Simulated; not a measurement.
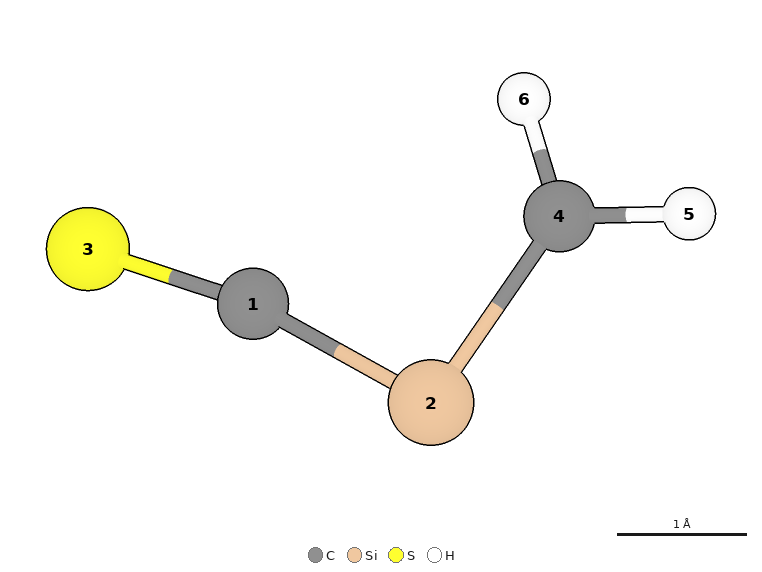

The computed structure is the end point of a PBE0-D4/def2-TZVP optimisation. No frequency run is at hand to confirm it as a minimum.

Q: How are the neighbours of atom 2 arranged?

A: Si2 has 2 neighbours (C1 at 1.83, C4 at 1.77 Å); the arrangement is bent.

Q: What is the geometry at C4?

A: C4 has 3 neighbours (Si2 at 1.77, H5 at 1.09, H6 at 1.08 Å); the arrangement is trigonal planar.

Run time: the PBE0-D4/def2-TZVP run behind this (6 atoms in its input) took 36 s of wall time on 2 threads of Arm Neoverse V1. The host was shared, and the program was a development build.
